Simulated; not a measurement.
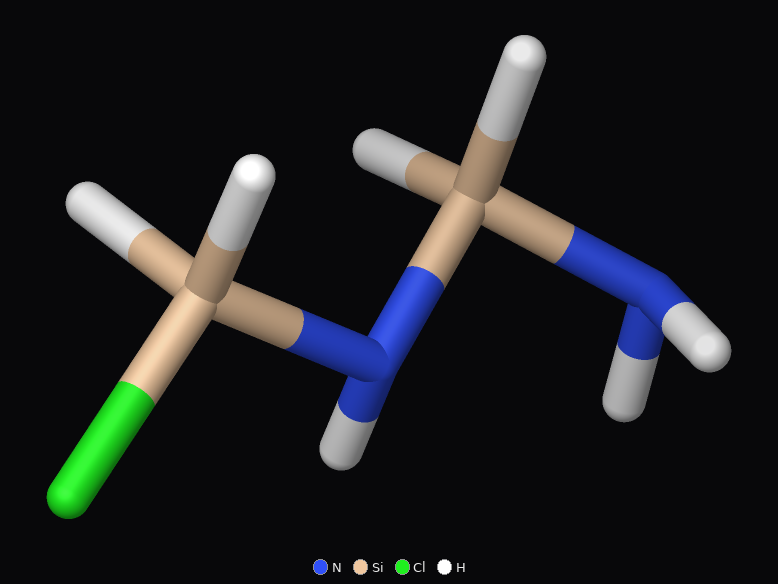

Starting geometry of the run.

The calculation was set up as follows.

```yaml
crystal:
  periodic: [false, false, false]
  atoms:
    - {symbol: N, position_ang: [-0.692400, 1.191200, 1.797100]}
    - {symbol: Si, position_ang: [-0.565300, -0.200100, 0.922900]}
    - {symbol: N, position_ang: [0.241200, 0.436600, -0.397700]}
    - {symbol: Si, position_ang: [0.886600, -0.849300, -1.338300]}
    - {symbol: Cl, position_ang: [1.636800, -0.102300, -3.059400]}
    - {symbol: H, position_ang: [0.189100, 1.640000, 1.918800]}
    - {symbol: H, position_ang: [-1.206300, 1.916500, 1.217900]}
    - {symbol: H, position_ang: [-1.848800, -0.650800, 0.486500]}
    - {symbol: H, position_ang: [0.263800, -1.111500, 1.757100]}
    - {symbol: H, position_ang: [-0.350400, 0.993400, -0.928100]}
    - {symbol: H, position_ang: [1.843300, -1.637100, -0.604800]}
    - {symbol: H, position_ang: [-0.320700, -1.681700, -1.737900]}
basis:
  gaussian: {orbitals: def2-SVP}
hamiltonian: {xc: pbe, dispersion: d4}
relax: {f_tol: 0.03, max_steps: 200}
```

Command:

```sh
dft run in.yaml --threads 4 --pin off --events-out ev --progress --plain --max-ram 10444MiB
```

What the program printed (its end):

```
1337 factors; their error is unknown
mean field -31346.85816494 eV, -1151.9757898979 hartree, gradient 2.2e-5 eV, S^2 0.000000; 1 other end points of the search recorded, 0 dependent functions left out
the calculation of the forces begins
reference -31346.85820527 eV, -1151.9757913799 hartree; 33, 33 occupied and 84, 84 virtual orbitals, 1337 factors
Total energy: -31347.17023676 eV, -1151.9872583258 hartree
Atom 0 at    -0.271243     1.495487     1.604325 Å, force     0.002669    -0.006439    -0.004516 eV/Å
Atom 1 at    -0.704763    -0.099262     1.065208 Å, force     0.001417    -0.000589    -0.004900 eV/Å
Atom 2 at    -0.599924    -0.470204    -0.667717 Å, force    -0.007036     0.008897     0.002583 eV/Å
Atom 3 at     0.848540    -0.934654    -1.501884 Å, force    -0.002191    -0.008282     0.009080 eV/Å
Atom 4 at     2.231794     0.644981    -1.656237 Å, force     0.000576     0.000572    -0.004979 eV/Å
Atom 5 at     0.676950     1.833617     1.414097 Å, force    -0.006545     0.002673     0.000823 eV/Å
Atom 6 at    -0.944919     2.257539     1.494165 Å, force     0.004334    -0.000619    -0.001609 eV/Å
Atom 7 at    -2.134052    -0.298389     1.478530 Å, force     0.001700    -0.000738     0.001246 eV/Å
Atom 8 at     0.247415    -1.075640     1.689614 Å, force    -0.001317     0.000046     0.001643 eV/Å
Atom 9 at    -1.319615    -0.040312    -1.260852 Å, force     0.003359    -0.003656     0.001141 eV/Å
Atom 10 at     1.540551    -2.011653    -0.725936 Å, force    -0.003218     0.002060    -0.007222 eV/Å
Atom 11 at     0.506168    -1.356610    -2.899213 Å, force     0.006251     0.006075     0.006710 eV/Å
Dipole moment:    -0.331874     0.187994    -0.086488 e Å
```

Time and hardware: the calculation behind this (12 atoms in its input) took 30 s on 4 threads of Arm Neoverse V1. The host was shared with other jobs. The program was a development build.
